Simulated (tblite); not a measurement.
C3H3N3: frequency calculation

C3H3N3, computed with GFN2-xTB harmonic vibrations, gas phase (tblite 0.8.0).

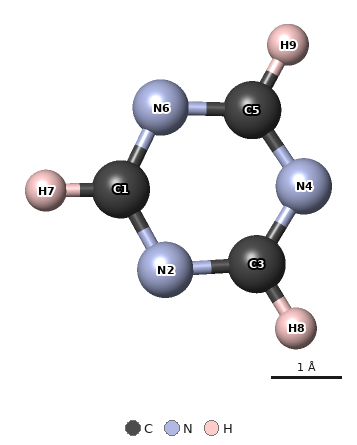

Figure 1. The input geometry (ball-and-stick view, seen on its broad side; atoms are numbered from 1 in the order of the input). Bond lengths as drawn: C–H 1.08 Å and C–N 1.32 Å.

Input file:
```
{"job": {"kind": "ir", "xc": "GFN2-xTB", "basis": "xTB"}, "charge": 0, "multiplicity": 1}
C      1.169782    -0.539443     0.066364
N      0.128688    -1.344234    -0.063039
C     -1.044485    -0.734528    -0.080974
N     -1.226552     0.571654     0.013623
C     -0.115930     1.277983     0.139683
N      1.107275     0.776886     0.174521
H      2.152191    -0.994755     0.085871
H     -1.926685    -1.354606    -0.180585
H     -0.217162     2.353031     0.221416
```

The first line tells a small driver script what to run in tblite; the rest is the geometry in Å.

Hardware: 1 CPU thread, shared host.

Run as:
```bash
OMP_NUM_THREADS=1 python <driver script> task.json out
```

Log:
```
mode    cm-1     km/mol
  1     270.5      0.00
  2     270.8      0.00
  3     647.8     22.43
  4     647.9     22.62
  5     713.6     29.38
  6     835.8     14.89
  7     941.5      0.00
  8     941.6      0.00
  9    1053.2      0.00
 10    1117.8      0.00
 11    1166.7      1.98
 12    1167.0      1.88
 13    1170.0      0.00
 14    1249.1      0.01
 15    1371.2      6.95
 16    1371.5      6.89
 17    1554.5    213.43
 18    1554.6    213.15
 19    3054.1     20.39
 20    3054.6     19.13
 21    3055.2      5.08
ZPE 162.746  H(298)-E 176.874  G(298)-E 94.786 kJ/mol  S 275.32 J/(mol K)
```

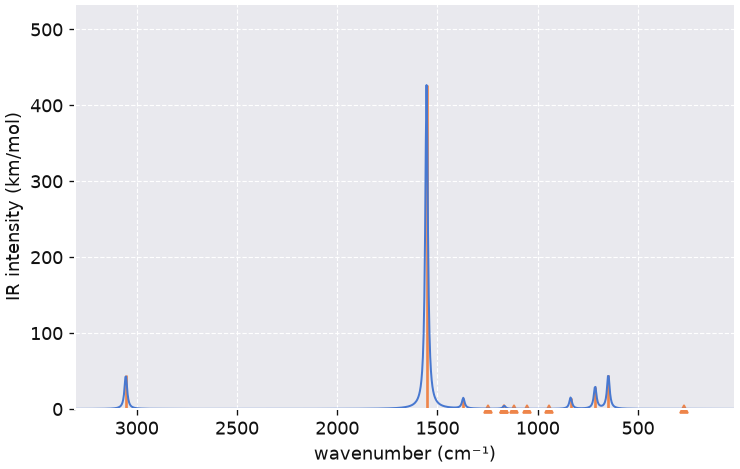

Figure 2. Harmonic infrared spectrum, unscaled: sticks (degenerate modes added up, dark ones marked on the axis) with a Lorentzian envelope of 16 cm⁻¹ full width, scaled to the tallest stick. 21 modes from 270 to 3055 cm⁻¹, none imaginary. The strongest line is at 1555 cm⁻¹ (427 km/mol).

Summary:

| quantity | value |
| --- | --- |
| outcome | converged |
| total energy | −454.3661 eV |
| zero-point energy | 38.8970 kcal/mol |
| peak memory | 0.19 GiB |

Run time: the GFN2-xTB harmonic vibrations run behind this (9 atoms in its input) took 0.32 s of wall time on one thread of Arm Neoverse N1. The machine was shared, so the time is rough.
